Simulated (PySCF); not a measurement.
# C₅H₁₀NOP: a tour of settings, part 2 of 3

PySCF 2.14.0. Atoms count from 0. Earlier steps stand in the parts before.

## Step 4: Indirect couplings: revPBE/def2-SVP

What the job is given:

```
{"job": {"kind": "j", "xc": "revPBE", "basis": "def2-SVP", "scf": {"guess": "atom"}}, "charge": 0, "multiplicity": 1}
N      2.400389    -0.849972     0.805183
P      0.732484    -0.719698     1.082723
C     -0.007755    -1.265207    -0.549643
C     -1.434087    -0.733220    -0.691229
C     -1.434563     0.777460    -0.763824
O     -1.820431     1.379487    -1.733920
C     -0.889769     1.471437     0.463770
C      0.573395     1.092779     0.696145
H      2.815558    -1.682332     1.201101
H      2.698310    -0.734259    -0.158162
H      0.614738    -0.905218    -1.377311
H     -0.019197    -2.358404    -0.584502
H     -2.022024    -1.045401     0.175140
H     -1.900188    -1.129716    -1.596671
H     -0.986905     2.551496     0.330408
H     -1.482586     1.168543     1.330787
H      0.974972     1.655604     1.541845
H      1.178900     1.332939    -0.183497
```

With the program's defaults for keys left out, this is: revPBE/def2-SVP indirect spin-spin coupling, non-relativistic, gas phase.

Standard output:

```text
final grid: 143888 points
cycle   1  E = -666.7077257661  dE =  2.287e+00  |g| = 1.644e+00  |ddm| = 4.988e+00
cycle   2  E = -665.6589087548  dE =  1.049e+00  |g| = 2.549e+00  |ddm| = 8.202e+00
cycle   3  E = -667.3423077634  dE = -1.683e+00  |g| = 3.593e-01  |ddm| = 6.905e+00
cycle   4  E = -667.3539245319  dE = -1.162e-02  |g| = 3.035e-01  |ddm| = 7.425e-01
cycle   5  E = -667.3721111387  dE = -1.819e-02  |g| = 7.591e-02  |ddm| = 3.775e-01
cycle   6  E = -667.3734504026  dE = -1.339e-03  |g| = 1.985e-02  |ddm| = 1.323e-01
cycle   7  E = -667.3735366285  dE = -8.623e-05  |g| = 5.876e-03  |ddm| = 3.076e-02
cycle   8  E = -667.3735439383  dE = -7.310e-06  |g| = 2.691e-03  |ddm| = 1.118e-02
cycle   9  E = -667.3735457307  dE = -1.792e-06  |g| = 5.361e-04  |ddm| = 3.570e-03
cycle  10  E = -667.3735457957  dE = -6.496e-08  |g| = 1.465e-04  |ddm| = 8.228e-04
cycle  11  E = -667.3735457999  dE = -4.222e-09  |g| = 7.999e-05  |ddm| = 3.150e-04
cycle  12  E = -667.3735458017  dE = -1.743e-09  |g| = 1.562e-05  |ddm| = 1.109e-04
cycle  13  E = -667.3735458017  dE = -3.638e-12  |g| = 1.530e-05  |ddm| = 4.062e-05
converged SCF energy = -667.3735458017

Indirect spin-spin couplings (Hz)
  i      j    bonds     total        FC       PSO       DSO        SD
  0 N    1 P    1     54.648    51.765     4.799    -0.088    -1.828
  0 N    2 C    2     -1.051    -1.246     0.205    -0.001    -0.008
  0 N    3 C    3     -0.496    -0.560     0.030     0.028     0.006
  0 N    4 C    4      0.324     0.307    -0.001     0.014     0.003
  0 N    6 C    3     -5.942    -5.979     0.007     0.026     0.005
  0 N    7 C    2     -6.304    -6.393     0.087    -0.013     0.016
  0 N    8 H    1    -89.190   -86.247    -2.429    -0.344    -0.169
  0 N    9 H    1    -80.465   -77.501    -2.438    -0.370    -0.156
  0 N   10 H    3     -2.202    -2.176     0.002    -0.065     0.037
  0 N   11 H    3      0.420     0.373     0.026     0.038    -0.018
  0 N   12 H    4      0.196     0.107    -0.038     0.134    -0.006
  0 N   14 H    4     -1.193    -1.242    -0.065     0.109     0.004
  0 N   15 H    4      0.195     0.109    -0.039     0.127    -0.001
  0 N   16 H    3      0.269     0.277     0.031    -0.011    -0.028
  0 N   17 H    3     -3.445    -3.354    -0.012    -0.102     0.023
  1 P    2 C    1    -22.055   -24.743    -2.786     0.266     5.207
  1 P    3 C    2      6.864     7.230    -0.244     0.065    -0.187
  1 P    4 C    3      1.100     1.159    -0.097     0.071    -0.034
  1 P    5 O    4     -0.825    -0.914     0.085     0.054    -0.050
  1 P    6 C    2      9.822    10.158    -0.242     0.063    -0.157
  1 P    7 C    1     -5.534    -8.287    -2.755     0.268     5.240
  1 P    8 H    2     18.799    21.219    -2.108    -0.523     0.211
  1 P    9 H    2     -7.601    -5.386    -1.531    -0.543    -0.142
  1 P   10 H    2     -2.910    -2.387    -0.406    -0.018    -0.098
  1 P   11 H    2      4.615     5.073    -0.604    -0.014     0.161
  1 P   12 H    3      3.655     3.231     0.211     0.290    -0.076
  1 P   13 H    3     16.885    16.824     0.425    -0.494     0.131
  1 P   14 H    3     20.161    20.119     0.402    -0.499     0.138
  1 P   15 H    3      3.868     3.500     0.155     0.280    -0.067
  1 P   16 H    2      1.325     1.596    -0.450    -0.008     0.187
  1 P   17 H    2     -4.528    -3.863    -0.481    -0.024    -0.160
  2 C    3 C    1     63.752    63.703    -0.212     0.262         -
  2 C    4 C    2     -4.971    -4.805    -0.262     0.096         -
  2 C    5 O    3     -2.156    -2.184     0.004     0.025         -
  2 C    6 C    3     -1.346    -1.371    -0.004     0.030         -
  2 C    7 C    2      0.534     0.722    -0.245     0.057         -
  2 C    8 H    3     -0.952    -0.786     0.057    -0.223         -
  2 C    9 H    3      6.505     6.350    -0.095     0.249         -
  2 C   10 H    1    155.360   153.593     0.665     1.102         -
  2 C   11 H    1    169.655   167.943     0.697     1.016         -
  2 C   12 H    2     -8.214    -8.423     0.170     0.038         -
  2 C   13 H    2     -5.334    -5.525     0.214    -0.023         -
  2 C   14 H    4     -0.892    -0.811     0.222    -0.302         -
  2 C   15 H    4     -0.448    -0.459     0.075    -0.064         -
  2 C   16 H    3      9.045     9.272     0.163    -0.389         -
  2 C   17 H    3      3.737     3.674    -0.147     0.210         -
  3 C    4 C    1     87.228    88.608    -1.698     0.319         -
  3 C    5 O    2     -5.409    -6.824     1.391     0.024         -
  3 C    6 C    2     27.222    27.399    -0.218     0.042         -
  3 C    7 C    3     -1.410    -1.438    -0.002     0.030         -
  3 C    8 H    4     -0.483    -0.315     0.143    -0.311         -
  3 C    9 H    4     -0.489    -0.427     0.080    -0.142         -
  3 C   10 H    2     -5.007    -5.144     0.098     0.039         -
  3 C   11 H    2     -5.751    -5.913     0.164    -0.002         -
  3 C   12 H    1    149.251   147.481     0.702     1.068         -
  3 C   13 H    1    169.962   168.450     0.497     1.016         -
  3 C   14 H    3      4.054     4.165     0.274    -0.386         -
  3 C   15 H    3     -0.730    -0.827    -0.047     0.143         -
  3 C   16 H    4     -1.090    -0.987     0.220    -0.324         -
  3 C   17 H    4     -0.211    -0.234     0.057    -0.034         -
  4 C    5 O    1     25.388     7.934    17.551    -0.097         -
  4 C    6 C    1     87.237    88.635    -1.717     0.319         -
  4 C    7 C    2     -5.115    -4.943    -0.269     0.097         -
  4 C   10 H    3      1.911     1.702    -0.117     0.326         -
  4 C   11 H    3      8.589     8.655     0.203    -0.269         -
  4 C   12 H    2     -7.493    -7.460    -0.233     0.200         -
  4 C   13 H    2     -7.080    -6.786    -0.390     0.096         -
  4 C   14 H    2     -7.179    -6.882    -0.394     0.096         -
  4 C   15 H    2     -7.532    -7.504    -0.229     0.202         -
  4 C   16 H    3      8.872     8.937     0.204    -0.270         -
  4 C   17 H    3      1.829     1.625    -0.114     0.318         -
  5 O    6 C    2     -5.277    -6.718     1.417     0.024         -
  5 O    7 C    3     -2.119    -2.163     0.020     0.024         -
  5 O   11 H    4     -0.329    -0.377    -0.135     0.183         -
  5 O   12 H    3     -3.115    -3.649     0.301     0.234         -
  5 O   13 H    3     -1.519    -2.044     0.541    -0.016         -
  5 O   14 H    3     -1.528    -2.060     0.548    -0.016         -
  5 O   15 H    3     -3.162    -3.690     0.296     0.233         -
  5 O   16 H    4     -0.344    -0.396    -0.132     0.184         -
  6 C    7 C    1     64.876    64.801    -0.189     0.264         -
  6 C    8 H    4      1.064     1.240     0.207    -0.384         -
  6 C   10 H    4     -0.194    -0.219     0.055    -0.031         -
  6 C   11 H    4     -1.114    -1.010     0.220    -0.324         -
  6 C   12 H    3     -0.706    -0.801    -0.050     0.145         -
  6 C   13 H    3      4.185     4.297     0.273    -0.386         -
  6 C   14 H    1    169.943   168.426     0.501     1.016         -
  6 C   15 H    1    148.843   147.061     0.713     1.069         -
  6 C   16 H    2     -5.673    -5.831     0.163    -0.005         -
  6 C   17 H    2     -4.698    -4.831     0.099     0.033         -
  7 C    8 H    3      9.804    10.041     0.270    -0.507         -
  7 C    9 H    3      0.431     0.366    -0.003     0.068         -
  7 C   10 H    3      3.201     3.131    -0.141     0.212         -
  7 C   11 H    3      9.200     9.420     0.167    -0.386         -
  7 C   12 H    4     -0.418    -0.434     0.075    -0.059         -
  7 C   13 H    4     -0.942    -0.866     0.226    -0.302         -
  7 C   14 H    2     -5.231    -5.430     0.214    -0.016         -
  7 C   15 H    2     -8.132    -8.338     0.162     0.043         -
  7 C   16 H    1    172.516   170.860     0.624     1.032         -
  7 C   17 H    1    157.646   155.910     0.619     1.117         -
  8 H    9 H    2     -4.321    -4.410     4.405    -4.316         -
  8 H   10 H    4     -0.502    -0.176     0.640    -0.966         -
  8 H   11 H    4     -0.184    -0.065     0.005    -0.124         -
  8 H   12 H    5     -0.576    -0.022     0.529    -1.083         -
  8 H   13 H    5     -0.544    -0.108     0.698    -1.134         -
  8 H   15 H    5     -0.701    -0.047     0.675    -1.329         -
  8 H   16 H    4     -1.006    -0.386     0.874    -1.494         -
  8 H   17 H    4     -0.954    -0.341     1.190    -1.804         -
  9 H   10 H    4      1.119     0.110    -1.627     2.635         -
  9 H   11 H    4     -0.224    -0.228     0.030    -0.025         -
  9 H   12 H    5     -0.559    -0.031     0.652    -1.179         -
  9 H   13 H    5     -0.227    -0.016     0.441    -0.652         -
  9 H   14 H    5     -0.329    -0.052     0.546    -0.823         -
  9 H   15 H    5     -0.529     0.046     0.723    -1.298         -
  9 H   16 H    4     -0.421    -0.141     0.552    -0.831         -
  9 H   17 H    4      0.897     0.121    -1.172     1.949         -
 10 H   11 H    2    -11.105   -11.170     1.648    -1.583         -
 10 H   12 H    3     10.378    11.076     1.721    -2.420         -
 10 H   13 H    3      1.710     1.592     0.215    -0.097         -
 10 H   15 H    5     -0.542    -0.128     0.862    -1.275         -
 10 H   16 H    4     -0.794    -0.302     0.786    -1.278         -
 10 H   17 H    4      0.475    -0.346    -1.272     2.093         -
 11 H   12 H    3      2.355     2.205     0.263    -0.112         -
 11 H   13 H    3      4.007     3.836     0.127     0.045         -
 11 H   14 H    5     -0.457     0.098     1.110    -1.665         -
 11 H   15 H    5     -0.220     0.163     0.699    -1.081         -
 11 H   16 H    4      2.074     2.925     1.052    -1.904         -
 11 H   17 H    4     -0.808    -0.314     0.773    -1.267         -
 12 H   13 H    2    -12.039   -11.859     1.661    -1.841         -
 12 H   14 H    4     -0.186     0.180     0.968    -1.335         -
 12 H   15 H    4      1.431     0.743    -1.142     1.831         -
 12 H   16 H    5     -0.230     0.151     0.694    -1.075         -
 12 H   17 H    5     -0.536    -0.120     0.860    -1.276         -
 13 H   14 H    4      1.524     2.056     1.204    -1.736         -
 13 H   15 H    4     -0.197     0.168     0.964    -1.329         -
 13 H   16 H    5     -0.515     0.041     1.113    -1.669         -
 14 H   15 H    2    -12.034   -11.859     1.657    -1.832         -
 14 H   16 H    3      3.871     3.705     0.143     0.023         -
 14 H   17 H    3      1.746     1.623     0.217    -0.094         -
 15 H   16 H    3      2.428     2.271     0.256    -0.100         -
 15 H   17 H    3     10.511    11.206     1.724    -2.418         -
 16 H   17 H    2    -11.713   -11.797     1.621    -1.537         -
```

Wall time 1.8 min (1 thread, shared host).

The basis is not made for couplings: without tight functions at the nuclei these values are rough.

Couplings of 1 Hz or more, nine at most for each number of bonds, with means over like pairs (isotopes 13C, 1H, 15N, 17O, 31P):

| pair | bonds | J (Hz) | Fermi contact (Hz) | dihedral (°) |
| --- | --- | --- | --- | --- |
| C2–H10 | 1 | 163.8 | 162.1 | – |
| C3–H12 | 1 | 159.5 | 157.9 | – |
| C3–C4 | 1 | 87.2 | 88.6 | – |
| N0–H8 | 1 | -84.8 | -81.9 | – |
| C2–C3 | 1 | 64.3 | 64.3 | – |
| N0–P1 | 1 | 54.6 | 51.8 | – |
| C4–O5 | 1 | 25.4 | 7.9 | – |
| P1–C2 | 1 | -13.8 | -16.5 | – |
| C3–C6 | 2 | 27.2 | 27.4 | – |
| H12–H13 | 2 | -12.0 | -11.9 | – |
| H10–H11 | 2 | -11.4 | -11.5 | – |
| P1–C3 | 2 | 8.3 | 8.7 | – |
| C4–H12 | 2 | -7.3 | -7.2 | – |
| C2–H12 | 2 | -6.7 | -6.9 | – |
| P1–H8 | 2 | 5.6 | 7.9 | – |
| C3–O5 | 2 | -5.3 | -6.8 | – |
| C3–H10 | 2 | -5.3 | -5.4 | – |
| P1–H12 | 3 | 11.1 | 10.9 | – |
| H10–H12 | 3 | 7.2 | 7.5 | – |
| C2–H16 | 3 | 6.3 | 6.4 | – |
| C4–H10 | 3 | 5.3 | 5.2 | – |
| C2–H8 | 3 | 3.9 | 4.0 | – |
| N0–C3 | 3 | -3.2 | -3.3 | -159 |
| O5–H12 | 3 | -2.3 | -2.9 | – |
| C2–O5 | 3 | -2.1 | -2.2 | 117 |
| H10–H13 | 3 | 2.1 | 1.9 | 64 |
| H12–H15 | 4 | 1.5 | 1.4 | – |
| H10–H17 | 4 | 1.3 | 1.3 | – |

Where two rows join the same classes of atoms, they are the two kinds of pair (J and J′ of an AA′XX′ pattern), each a mean over its own pairs alone.

The spin-dipole term was solved for some atoms only; pairs without it lack that part.

The response was solved for the nuclei of C, H, N, P alone, so couplings that need other nuclei can be missing.

Quadrupole couplings from the field gradients of the same density:

| atom | isotope | eQq/h (MHz) | η |
| --- | --- | --- | --- |
| O5 | 17O | 11.5 | 0.43 |
| N0 | 14N | -4.592 | 0.11 |

Joined with the shifts from before (PBE0/pcSseg-1, unscaled), the couplings predict the line list below for 300 MHz.

1H NMR δ 2.47 (m, 4H), 1.90 (m, 4H), 0.94 (br s, 2H).

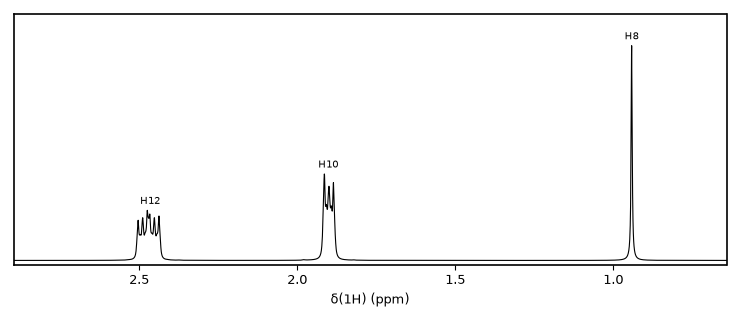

Simulated proton spectrum at 300 MHz, by exact diagonalisation of each spin system; lines 1.2 Hz wide, exchangeable protons uncoupled.

[end of part 2 of 3]
